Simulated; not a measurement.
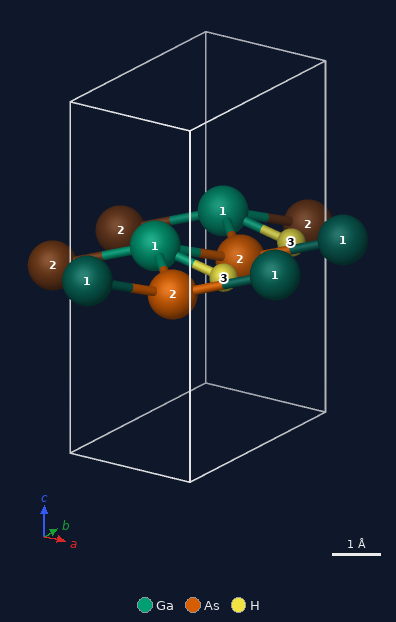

**Figure 1.** The starting structure (ball-and-stick view of the 1 × 2 repeat of the cell, with the vacuum cut short, seen slightly off an axis; neighbours outside the cell are drawn fainter; atoms are numbered from 1 in the order of the input).

**Geometry relaxation of GaAsH (part 1 of 3)**

System: GaAsH (slab, 3 atoms in the cell).
Method: DFT PBE+D3(BJ), scalar-relativistic, plane waves, PAW, PAW set soft_1, spin-polarised.

The input holds or restrains some coordinates. Figures and captions count atoms from 1; the log counts them from 0 in places.

## Output
```
Engine: dft, aarch64-unknown-linux-gnu
Pseudopotentials: kind: paw
Pseudopotential: Ga, paw, valence charge 13, recommended cutoff 420 eV (normal), [file]
Pseudopotential: As, paw, valence charge 15, recommended cutoff 420 eV (normal), [file]
Pseudopotential: H, paw, valence charge 1, recommended cutoff 420 eV (normal), [file]
Functional definition: PBE
  parameter kappa = 0.804
  parameter beta = 0.06672455060314922
  exchange = pbe_x(kappa = kappa, mu = beta*pi^2/3)
  correlation = pbe_c(beta = beta)
Crystal: 3 atoms, lattice volume = 225.616 Å³
Basis set: ecut = 420 eV, 4421 PW (Γ), exchange–correlation on 54×54×216 points (8 copies of the dense FFT grid, shifted against one another)
Bands: 19, of which v1, the nominal top of the filled ones, is band 15 counted from 1 (14 counted from 0)
Symmetry: 2 space group operations
k-points: 25 of 81 (time reversal used)
Non-local potential: Ga, projectors of the file, l = 0: 2, l = 1: 2, l = 2: 3, l = 3: 1
Non-local potential: As, projectors of the file, l = 0: 2, l = 1: 2, l = 2: 3, l = 3: 1
Non-local potential: H, projectors of the file, l = 0: 2, l = 1: 1
PAW form: soft (Blöchl's): semilocal exchange-correlation on the pseudo side does not see the compensation charge
PAW one-centre angular grid: Ga, 590 points (default); XC on 64 Gauss nodes
PAW one-centre angular grid: As, 590 points (default); XC on 64 Gauss nodes
PAW one-centre angular grid: H, 110 points (default); XC on 64 Gauss nodes
Initial density: superposition of atomic densities (neutral atoms: chi_scale 0, normalization atom)
Starting moments: Σ|m| = 1 μB on 1 of 3 sites
Initial wavefunctions: pseudopotential atomic-orbital guess
Functional: x = pbe(κ = 0.804, μ = 0.2195149727645171), c = pbe(β = 0.06672455060314922)
SCF iter   1: F=—  HF=-8653.068530 eV  |F-HF|=—  |Δ(HF+E_count)|=         —  Δρ=1.52e-2 (↑8.79e-3 ↓1.52e-2)  dr2=1.31e0  dr2_m=1.29e-1  M=0.433 μB ∫|m|=0.452 μB  β_m=0.30  ethr=3.10e-3  p=-0.000 e·Å  D=-5.42e-6 V/Å  ΔV_dip=0.00 eV  dr2_dipole=3.97e-2  V_vac-E_F(+/−)=5.48/5.48 eV  ⟨swp⟩=7.0  Hψ=5406  notcnv=0
efield: sawtooth ramp at fractional position 0.7469 (placed from the atoms, in the widest stretch of the axis that holds none; the zero of the levels goes with the place), width 0.0400; the density the first Hamiltonian is built on has a dipole p = -0.000 e·Å; the dipole correction subtracts the counter field D = -5.42e-6 V/Å, which shifts the + side's vacuum level by +0.00 eV against the − side's; the planar-averaged density in the ramp window peaks in size at 5.8e-6 e/Å³
preconditioner: auto → Resta (q_TF=auto, 1.938 Å⁻¹)  ε∞=1.6  [insulator: Δε(μ)=0.065 eV  Ē_g=14.281 eV  σ=0.050 eV  W_gap=0.61  n_scr=26 (ndim 8)  ℏωp=10.8 eV  f_vac=0.703  D(μ)=1.05/eV (n_scr^D=4)  ε∞_Penn≈1.6  vacuum switching on, ρ_ref=1.5e-2 e/Å³]
spin=Collinear: Resta preconditioning applied to the charge; magnetization (m = ρ↑ − ρ↓) channel mixes plain (no charge-response kernel on spin).
SCF iter   2: F=—  HF=-8653.127927 eV  |F-HF|=—  |Δ(HF+E_count)|=   5.94e-2  Δρ=1.25e-2 (↑6.65e-3 ↓1.25e-2)  dr2=3.71e-1  dr2_m=1.31e-1  M=0.276 μB ∫|m|=0.315 μB  β_m=0.30  ethr=3.10e-3  p=0.066 e·Å  D=5.26e-2 V/Å  ΔV_dip=-0.85 eV  dr2_dipole=1.11e-3  V_vac-E_F(+/−)=4.42/5.27 eV  ⟨swp⟩=2.9  Hψ=1794  notcnv=0  defer=18  κ⁻¹=1.0e0(r=1)
preconditioner: auto → LDOS  [metal: Δε(μ)=0.040 eV  Ē_g=14.441 eV  σ=0.050 eV  W_gap=0.40  n_scr=26 (ndim 8)  ℏωp=10.8 eV  f_vac=0.709  D(μ)=2.19/eV (n_scr^D=6)]
spin=Collinear: LDOS preconditioning applied to the charge; magnetization (m = ρ↑ − ρ↓) channel mixes plain (no charge-response kernel on spin).
SCF iter   3: F=—  HF=-8653.234329 eV  |F-HF|=—  |Δ(HF+E_count)|=   1.06e-1  Δρ=9.84e-3 (↑5.00e-3 ↓9.84e-3)  dr2=1.61e-1  dr2_m=9.23e-2  M=0.221 μB ∫|m|=0.265 μB  β_m=0.30  ethr=1.28e-3  p=0.074 e·Å  D=5.95e-2 V/Å  ΔV_dip=-0.96 eV  dr2_dipole=3.72e-3  V_vac-E_F(+/−)=3.98/4.94 eV  ⟨swp⟩=2.7  Hψ=1355  notcnv=0  defer=18  κ⁻¹=4.2e-2(r=2)
SCF iter   4: F=—  HF=-8653.289454 eV  |F-HF|=—  |Δ(HF+E_count)|=   5.51e-2  Δρ=6.67e-3 (↑4.52e-3 ↓6.67e-3)  dr2=2.12e-2  dr2_m=6.24e-2  M=0.148 μB ∫|m|=0.194 μB  β_m=0.30  ethr=5.56e-4  p=0.058 e·Å  D=4.69e-2 V/Å  ΔV_dip=-0.75 eV  dr2_dipole=2.24e-5  V_vac-E_F(+/−)=3.60/4.36 eV  ⟨swp⟩=3.4  Hψ=1571  notcnv=0  defer=19  κ⁻¹=1.6e-3(r=3)
SCF iter   5: F=—  HF=-8653.342879 eV  |F-HF|=—  |Δ(HF+E_count)|=   5.34e-2  Δρ=5.25e-3 (↑3.72e-3 ↓5.25e-3)  dr2=8.47e-3  dr2_m=4.11e-2  M=0.089 μB ∫|m|=0.140 μB  β_m=0.30  ethr=7.30e-5  p=0.054 e·Å  D=4.35e-2 V/Å  ΔV_dip=-0.70 eV  dr2_dipole=4.43e-5  V_vac-E_F(+/−)=3.60/4.30 eV  ⟨swp⟩=2.5  Hψ=1585  notcnv=0  defer=16  κ⁻¹=4.5e-4(r=4)
SCF iter   6: F=—  HF=-8653.374093 eV  |F-HF|=—  |Δ(HF+E_count)|=   3.12e-2  Δρ=4.01e-3 (↑3.23e-3 ↓4.01e-3)  dr2=3.15e-3  dr2_m=2.67e-2  M=0.049 μB ∫|m|=0.104 μB  β_m=0.30  ethr=2.92e-5  p=0.050 e·Å  D=4.02e-2 V/Å  ΔV_dip=-0.65 eV  dr2_dipole=6.31e-8  V_vac-E_F(+/−)=3.57/4.21 eV  ⟨swp⟩=2.3  Hψ=1399  notcnv=0  defer=16  κ⁻¹=2.8e-4(r=5)
SCF iter   7: F=—  HF=-8653.393598 eV  |F-HF|=—  |Δ(HF+E_count)|=   1.95e-2  Δρ=3.05e-3 (↑2.60e-3 ↓3.05e-3)  dr2=9.35e-4  dr2_m=1.64e-2  M=0.038 μB ∫|m|=0.083 μB  β_m=0.30  ethr=1.09e-5  p=0.051 e·Å  D=4.05e-2 V/Å  ΔV_dip=-0.65 eV  dr2_dipole=1.76e-5  V_vac-E_F(+/−)=3.55/4.20 eV  ⟨swp⟩=2.3  Hψ=1418  notcnv=0  defer=16  κ⁻¹=5.9e-5(r=6)
SCF iter   8: F=—  HF=-8653.404940 eV  |F-HF|=—  |Δ(HF+E_count)|=   1.13e-2  Δρ=2.22e-3 (↑2.16e-3 ↓2.22e-3)  dr2=1.44e-4  dr2_m=9.91e-3  M=0.037 μB ∫|m|=0.070 μB  β_m=0.30  ethr=3.22e-6  p=0.051 e·Å  D=4.08e-2 V/Å  ΔV_dip=-0.66 eV  dr2_dipole=2.24e-6  V_vac-E_F(+/−)=3.51/4.17 eV  ⟨swp⟩=2.1  Hψ=1372  notcnv=0  defer=16  κ⁻¹=3.4e-5(r=7)
SCF iter   9: F=—  HF=-8653.411705 eV  |F-HF|=—  |Δ(HF+E_count)|=   6.76e-3  Δρ=1.74e-3 (↑1.66e-3 ↓1.74e-3)  dr2=6.31e-5  dr2_m=5.94e-3  M=0.037 μB ∫|m|=0.060 μB  β_m=0.42  ethr=4.96e-7  p=0.051 e·Å  D=4.13e-2 V/Å  ΔV_dip=-0.66 eV  dr2_dipole=8.86e-7  V_vac-E_F(+/−)=3.49/4.15 eV  ⟨swp⟩=2.9  Hψ=1681  notcnv=0  defer=16
Mixer restart at iter 9: flushing history
spin-set hold released at iteration 9 (site moments contracting): the magnetisation degrees of freedom join the quasi-Newton model from the next iteration; the mixer history was flushed
SCF iter  10: F=—  HF=-8653.416936 eV  |F-HF|=—  |Δ(HF+E_count)|=   5.23e-3  Δρ=1.21e-3 (↑1.12e-3 ↓1.21e-3)  dr2=4.99e-5  dr2_m=2.81e-3  M=0.036 μB ∫|m|=0.051 μB  β_m=0.63  ethr=2.18e-7  p=0.051 e·Å  D=4.11e-2 V/Å  ΔV_dip=-0.66 eV  dr2_dipole=2.89e-7  V_vac-E_F(+/−)=3.48/4.14 eV  ⟨swp⟩=3.0  Hψ=1606  notcnv=0  defer=16
density mixer auto → msr1: a metal under ldos (density of states about μ 0.64 of a free-electron gas's, 26 screened modes)
SCF iter  11: F=—  HF=-8653.421938 eV  |F-HF|=—  |Δ(HF+E_count)|=   5.00e-3  Δρ=1.27e-4 (↑1.09e-4 ↓1.27e-4)  dr2=6.18e-6  dr2_m=2.79e-5  M=0.017 μB ∫|m|=0.020 μB  β_m=0.68  ethr=5.39e-8  p=0.051 e·Å  D=4.08e-2 V/Å  ΔV_dip=-0.66 eV  dr2_dipole=1.31e-8  V_vac-E_F(+/−)=3.46/4.12 eV  ⟨swp⟩=8.8  Hψ=5998  notcnv=0
SCF iter  12: F=—  HF=-8653.422037 eV  |F-HF|=—  |Δ(HF+E_count)|=   9.87e-5  Δρ=6.11e-5 (↑6.11e-5 ↓6.10e-5)  dr2=1.76e-6  dr2_m=7.28e-6  M=0.012 μB ∫|m|=0.013 μB  β_m=0.84  ethr=2.13e-8  p=0.051 e·Å  D=4.07e-2 V/Å  ΔV_dip=-0.65 eV  dr2_dipole=1.72e-8  V_vac-E_F(+/−)=3.46/4.12 eV  ⟨swp⟩=8.2  Hψ=4412  notcnv=0
SCF iter  13: F=—  HF=-8653.422074 eV  |F-HF|=—  |Δ(HF+E_count)|=   3.69e-5  Δρ=4.05e-5 (↑3.08e-5 ↓4.05e-5)  dr2=3.14e-6  dr2_m=1.57e-6  M=0.006 μB ∫|m|=0.007 μB  β_m=0.71  ethr=6.08e-9  p=0.051 e·Å  D=4.07e-2 V/Å  ΔV_dip=-0.65 eV  dr2_dipole=4.11e-10  V_vac-E_F(+/−)=3.46/4.12 eV  ⟨swp⟩=8.2  Hψ=4344  notcnv=0
SCF iter  14: F=—  HF=-8653.422076 eV  |F-HF|=—  |Δ(HF+E_count)|=   2.87e-6  Δρ=1.79e-5 (↑1.79e-5 ↓1.76e-5)  dr2=6.78e-8  dr2_m=6.36e-7  M=0.004 μB ∫|m|=0.004 μB  β_m=0.85  ethr=6.08e-9  p=0.051 e·Å  D=4.07e-2 V/Å  ΔV_dip=-0.65 eV  dr2_dipole=1.88e-10  V_vac-E_F(+/−)=3.46/4.12 eV  ⟨swp⟩=6.6  Hψ=3963  notcnv=0
SCF iter  15: F=—  HF=-8653.422080 eV  |F-HF|=—  |Δ(HF+E_count)|=   3.22e-6  Δρ=5.55e-6 (↑5.55e-6 ↓5.29e-6)  dr2=2.39e-8  dr2_m=5.79e-8  M=0.001 μB ∫|m|=0.001 μB  β_m=0.83  ethr=2.34e-10  p=0.051 e·Å  D=4.07e-2 V/Å  ΔV_dip=-0.65 eV  dr2_dipole=1.44e-9  V_vac-E_F(+/−)=3.46/4.12 eV  ⟨swp⟩=6.2  Hψ=3674  notcnv=0
SCF iter  16: F=—  HF=-8653.422080 eV  |F-HF|=—  |Δ(HF+E_count)|=   2.65e-7  Δρ=1.96e-6 (↑1.87e-6 ↓1.96e-6)  dr2=2.52e-9  dr2_m=7.24e-9  M=0.000 μB ∫|m|=0.000 μB  β_m=0.91  ethr=8.24e-11  p=0.051 e·Å  D=4.07e-2 V/Å  ΔV_dip=-0.65 eV  dr2_dipole=1.25e-10  V_vac-E_F(+/−)=3.46/4.12 eV  ⟨swp⟩=4.9  Hψ=3006  notcnv=0
SCF iter  17: F=-8653.422080 eV  HF=-8653.422080 eV  |F-HF|=1.85e-9  |Δ(HF+E_count)|=   3.76e-8  Δρ=4.23e-7 (↑4.23e-7 ↓3.85e-7)  dr2=1.03e-9  dr2_m=1.50e-10  M=0.000 μB ∫|m|=0.000 μB  ethr=8.69e-12  p=0.051 e·Å  D=4.07e-2 V/Å  ΔV_dip=-0.65 eV  dr2_dipole=4.73e-12  V_vac-E_F(+/−)=3.46/4.12 eV  ⟨swp⟩=3.8  Hψ=2647  notcnv=0
WARN: the starting moments were not kept: the SCF closed with an absolute magnetisation of 3.8e-5 μB, where they sum to 1 μB in size (1 site). That is at most 0.1 of that sum. Measured as dr2_m measures the in/out step, that magnetisation stands 1.5e-10 eV from none, at or under the dr2_threshold of 1.6e-5 eV: it is no larger than a step whose dr2_m would equal this threshold. The system may hold no moment; this SCF shows only that its start led to no more than that. To try another start: raise the starting moments (crystal.atoms[].spin, magnetization.per_species, magnetization.initial_magnetization, or on a non-collinear deck that types none of these the spinor_matrix: blocks that start its atoms; where the total moment is fixed, keep their sum and leave initial_magnetization as it is; typed ones take the place of any that the run laid by itself, positive ones on a crystal's lanthanoids without a Hubbard term where scf.initial_density.shell_occupations: [] is typed) or, if the notice of its spin-set hold's release reads "site moments contracting" or "site moments show no strong build", lengthen the hold (scf.mixing.spin_hold: { on: { confirm: 4 } }). Each may lead to a state that holds a moment. A second SCF, from the converged charge density, with the starting moments and any scf.initial_density.shell_occupations laid on it anew, would have followed, and was not run: the deck does not ask for one (magnetization.retry_lost_moments is false, the default). To let it run, set magnetization.retry_lost_moments: true and run the deck again, where that key's refused combinations let it; where memory then withholds it, that run's warning says so.
SCF 1 converged in 17 iterations: F = -8653.422080 eV  dr2 = 1.03e-9
  greatest PAW one-centre occupation: 0.999 electrons in one spin orbital (limit 2), on the As atom at site 1 (counted from 0), in its partial waves of l = 2
relax step   1: F+E_penalty+E_count = -8653.42208001 eV  Δ(F+E_penalty+E_count) = +0.000e0 eV  max|allowed force component| = 5.405e-1 eV/Å  Δτ_max = 0.0000 Å  (17 SCF iters, dr2 threshold 1.56e-5 eV, accepted)
Initial density: handed on by an earlier stage of this run
Starting moments: Σ|m| = 1 μB on 1 of 3 sites; this step starts from the density that it was given
Initial wavefunctions: those handed on with the density
iter 1 solved again at ethr=9.10e-5 eV; its pass at ethr=3.10e-3 eV (dr2=2.64e-2 eV) is discarded
SCF iter   1: F=—  HF=-8653.347226 eV  |F-HF|=—  |Δ(HF+E_count)|=         —  Δρ=6.85e-3 (↑3.49e-3 ↓6.85e-3)  dr2=2.61e-2  dr2_m=5.28e-2  M=0.037 μB ∫|m|=0.106 μB  β_m=0.30  ethr=9.10e-5  p=0.051 e·Å  D=4.07e-2 V/Å  ΔV_dip=-0.65 eV  dr2_dipole=2.94e-4  V_vac-E_F(+/−)=3.62/4.27 eV  ⟨swp⟩=1.7  Hψ=4132  notcnv=0  defer=13
efield: sawtooth ramp at fractional position 0.7469 (handed on by an earlier solve), width 0.0400; the density the first Hamiltonian is built on has a dipole p = 0.051 e·Å; the dipole correction subtracts the counter field D = 4.07e-2 V/Å, which shifts the + side's vacuum level by -0.65 eV against the − side's; the planar-averaged density in the ramp window peaks in size at 3.7e-6 e/Å³
preconditioner: auto → Resta (q_TF=auto, 1.938 Å⁻¹)  ε∞=1.6  [insulator: Δε(μ)=0.156 eV  Ē_g=14.325 eV  σ=0.050 eV  W_gap=0.68  n_scr=26 (ndim 8)  ℏωp=10.8 eV  f_vac=0.722  D(μ)=1.32/eV (n_scr^D=4)  ε∞_Penn≈1.6  vacuum switching on, ρ_ref=1.5e-2 e/Å³]
spin=Collinear: Resta preconditioning applied to the charge; magnetization (m = ρ↑ − ρ↓) channel mixes plain (no charge-response kernel on spin).
SCF iter   2: F=—  HF=-8653.417694 eV  |F-HF|=—  |Δ(HF+E_count)|=   7.05e-2  Δρ=5.04e-3 (↑2.70e-3 ↓5.04e-3)  dr2=1.08e-2  dr2_m=2.99e-2  M=0.037 μB ∫|m|=0.089 μB  β_m=0.94  ethr=9.00e-5  p=0.056 e·Å  D=4.48e-2 V/Å  ΔV_dip=-0.72 eV  dr2_dipole=1.71e-5  V_vac-E_F(+/−)=3.59/4.31 eV  ⟨swp⟩=2.1  Hψ=1360  notcnv=0  defer=13  κ⁻¹=1.0e0(r=1)
density mixer auto → broyden: gapped, with many states about μ (density of states about μ 0.60 of a free-electron gas's, 26 screened modes)
SCF iter   3: F=—  HF=-8653.508337 eV  |F-HF|=—  |Δ(HF+E_count)|=   9.06e-2  Δρ=8.13e-4 (↑2.89e-4 ↓8.13e-4)  dr2=9.04e-4  dr2_m=4.56e-4  M=0.028 μB ∫|m|=0.037 μB  β_m=0.96  ethr=3.71e-5  p=0.052 e·Å  D=4.15e-2 V/Å  ΔV_dip=-0.67 eV  dr2_dipole=6.61e-7  V_vac-E_F(+/−)=3.61/4.27 eV  ⟨swp⟩=3.3  Hψ=1845  notcnv=0  defer=14  κ⁻¹=9.0e-2(r=2)
SCF iter   4: F=—  HF=-8653.509710 eV  |F-HF|=—  |Δ(HF+E_count)|=   1.37e-3  Δρ=2.21e-4 (↑1.54e-4 ↓2.21e-4)  dr2=1.99e-4  dr2_m=1.07e-5  M=0.019 μB ∫|m|=0.022 μB  β_m=1.01  ethr=3.12e-6  p=0.052 e·Å  D=4.15e-2 V/Å  ΔV_dip=-0.67 eV  dr2_dipole=2.08e-6  V_vac-E_F(+/−)=3.60/4.26 eV  ⟨swp⟩=2.1  Hψ=1285  notcnv=0  defer=14  κ⁻¹=7.0e-3(r=3)
SCF iter   5: F=—  HF=-8653.509773 eV  |F-HF|=—  |Δ(HF+E_count)|=   6.30e-5  Δρ=8.08e-5 (↑8.08e-5 ↓7.95e-5)  dr2=2.64e-5  dr2_m=3.05e-6  M=0.010 μB ∫|m|=0.011 μB  β_m=1.20  ethr=6.86e-7  p=0.051 e·Å  D=4.09e-2 V/Å  ΔV_dip=-0.66 eV  dr2_dipole=7.47e-8  V_vac-E_F(+/−)=3.59/4.25 eV  ⟨swp⟩=2.0  Hψ=1160  notcnv=0  defer=14  κ⁻¹=3.4e-4(r=4)
iter 6 did not close the SCF: its close was put off for a magnetic moment that had not settled (scf_convergence_deferred on its scf_iter line)
SCF iter   6: F=-8653.509809 eV  HF=-8653.509809 eV  |F-HF|=2.32e-7  |Δ(HF+E_count)|=   3.60e-5  Δρ=2.51e-5 (↑1.79e-5 ↓2.51e-5)  dr2=3.34e-6  dr2_m=2.55e-7  M=0.002 μB ∫|m|=0.002 μB  β_m=0.60  ethr=6.30e-8  p=0.051 e·Å  D=4.06e-2 V/Å  ΔV_dip=-0.65 eV  dr2_dipole=1.92e-8  V_vac-E_F(+/−)=3.59/4.24 eV  ⟨swp⟩=9.4  Hψ=4614  notcnv=0  κ⁻¹=4.5e-5(r=5)
iter 7 did not close the SCF: its close was put off for a magnetic moment that had not settled (scf_convergence_deferred on its scf_iter line)
SCF iter   7: F=-8653.509810 eV  HF=-8653.509809 eV  |F-HF|=1.12e-6  |Δ(HF+E_count)|=   9.07e-8  Δρ=1.33e-5 (↑1.23e-5 ↓1.33e-5)  dr2=6.49e-7  dr2_m=1.97e-7  M=0.001 μB ∫|m|=0.001 μB  β_m=0.88  ethr=1.15e-8  p=0.051 e·Å  D=4.06e-2 V/Å  ΔV_dip=-0.65 eV  dr2_dipole=1.58e-10  V_vac-E_F(+/−)=3.59/4.24 eV  ⟨swp⟩=3.3  Hψ=3322  notcnv=0  κ⁻¹=6.3e-6(r=6)
iter 8 did not close the SCF: its close was put off for a magnetic moment that had not settled (scf_convergence_deferred on its scf_iter line)
SCF iter   8: F=-8653.509810 eV  HF=-8653.509810 eV  |F-HF|=2.74e-9  |Δ(HF+E_count)|=   1.51e-6  Δρ=3.92e-6 (↑2.83e-6 ↓3.92e-6)  dr2=6.45e-8  dr2_m=1.29e-8  M=0.000 μB ∫|m|=0.000 μB  β_m=0.30  ethr=2.24e-9  p=0.051 e·Å  D=4.05e-2 V/Å  ΔV_dip=-0.65 eV  dr2_dipole=2.06e-11  V_vac-E_F(+/−)=3.59/4.24 eV  ⟨swp⟩=3.9  Hψ=3502  notcnv=0  κ⁻¹=4.1e-7(r=7)
iter 9 did not close the SCF: its close was put off for a magnetic moment that had not settled (scf_convergence_deferred on its scf_iter line)
SCF iter   9: F=-8653.509810 eV  HF=-8653.509810 eV  |F-HF|=4.41e-8  |Δ(HF+E_count)|=   1.39e-8  Δρ=2.24e-6 (↑2.24e-6 ↓1.79e-6)  dr2=1.10e-8  dr2_m=5.84e-9  M=0.000 μB ∫|m|=0.000 μB  β_m=0.30  ethr=2.23e-10  p=0.051 e·Å  D=4.05e-2 V/Å  ΔV_dip=-0.65 eV  dr2_dipole=1.42e-10  V_vac-E_F(+/−)=3.59/4.24 eV  ⟨swp⟩=2.1  Hψ=2807  notcnv=0  κ⁻¹=8.3e-8(r=8)
SCF iter  10: F=-8653.509810 eV  HF=-8653.509810 eV  |F-HF|=9.92e-9  |Δ(HF+E_count)|=   3.70e-8  Δρ=8.38e-7 (↑8.38e-7 ↓7.28e-7)  dr2=2.41e-9  dr2_m=8.06e-10  M=0.000 μB ∫|m|=0.000 μB  ethr=3.79e-11  p=0.051 e·Å  D=4.05e-2 V/Å  ΔV_dip=-0.65 eV  dr2_dipole=1.38e-10  V_vac-E_F(+/−)=3.59/4.24 eV  ⟨swp⟩=1.8  Hψ=2936  notcnv=0
the starting moments were not kept: the SCF closed with an absolute magnetisation of 3.5e-5 μB, where they sum to 1 μB in size (1 site). That is at most 0.1 of that sum. Measured as dr2_m measures the in/out step, that magnetisation stands 1.1e-10 eV from none, at or under the dr2_threshold of 1.8e-5 eV: it is no larger than a step whose dr2_m would equal this threshold.
SCF 2 converged in 10 iterations: F = -8653.509810 eV  dr2 = 2.41e-9
[... from here on the iterations of each SCF are left out, up to the last one ...]
```

Timing: the PBE+D3(BJ) relaxation behind this (3 atoms in its input) needed 6.2 min of wall time on one thread of Arm Neoverse N1, with a peak memory of 0.53 GiB. The command was `dft run input.yaml --threads 1 --pin off --max-ram 3072MiB --backend cpu --events-out ev --progress --plain --runs-dir out`. The host was shared, so the time is rough. The program was a development build.
